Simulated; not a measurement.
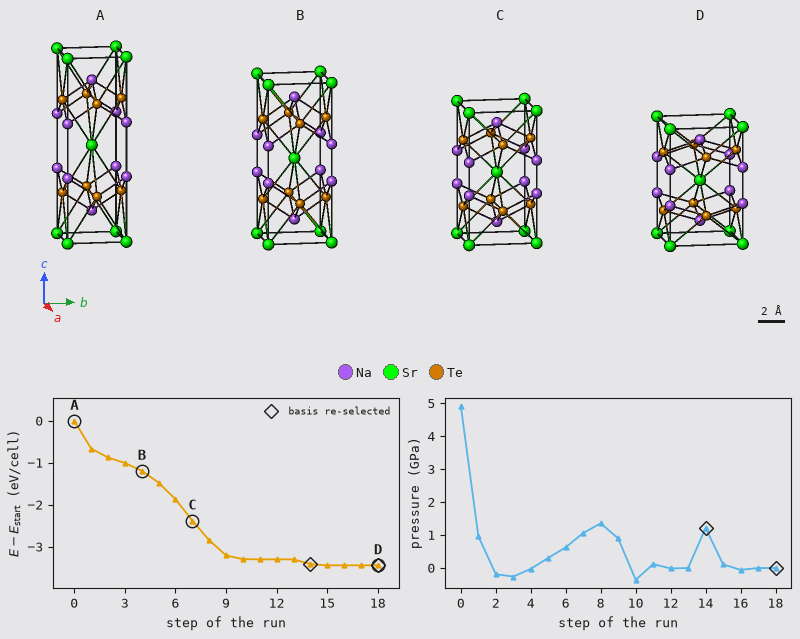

Frames of a relaxation of a crystal of Na$_{2}$SrTe$_{2}$ (built on the Bi2SeO2-139 type type), marked on the history of the run. Style: ball-and-stick. Shown: the conventional cell (2 times the calculation's cell), slightly off an axis. Lengths and directions refer to the drawn axes.

Computed with DFT, PBEsol, plane waves, PAW. Settings: plane-wave cutoff 420 eV; k-point mesh 6 × 6 × 6; occupations fermi dirac; smearing width 0.03 eV; no spin polarisation; cell and atoms relaxed; force threshold 0.01 eV/Å; at most 120 steps.

> What happens along the run?

The largest moves relative to the cell, 0.065 Å, are those of Na atoms. Te and Sr stay in place. Cell: a = b 4.690 → 5.799 Å (+23.6 %), c 14.764 → 9.336 Å (−36.8 %). Volume −3.3 %. Near-neighbour distances that change, for instance: Na–Sr 5.208 → 3.228 Å, Na–Na 4.349 → 2.879 Å, Te–Te 3.317 → 4.101 Å, Sr–Te 4.373 → 3.722 Å. Bond angles that change, for instance: Te–Na–Te 114.2° → 145.7°, Na–Te–Na 114.2° → 145.7°, Na–Te–Na 107.2° → 95.0°. The space group stays I4/mmm (No. 139). After 16 accepted moves (18 points after the start) the energy has fallen by 3.442 eV per cell of the calculation. The largest force component goes from 1.5 to 0.00016 eV/Å. Pressure: 4.91 GPa at the start and 0.00 GPa at the end. At 2 points the geometry stayed and the basis and grid were re-selected for the new cell (energy shift of 0.113 eV per cell of the calculation at most each time). From step 0 to 4: Na atoms move most (0.39 Å), energy −1.191 eV per cell of the calculation. From step 4 to 7: Na atoms move most (0.09 Å), volume −5.7 %, energy −1.186 eV per cell of the calculation. From step 7 to 18: Na atoms move most (0.27 Å), volume +2.6 %, energy −1.066 eV per cell of the calculation.

Cost: the PBEsol relaxation behind this (5 atoms in its input) took 84 s on 2 threads of Arm Neoverse V2, with a peak memory of 0.54 GiB. Launch command: `dft run input.yaml --threads 2 --pin off --max-ram 2211MiB --backend cpu --events-out ev --progress --plain --runs-dir out`. The host was shared, and the program was a development build.
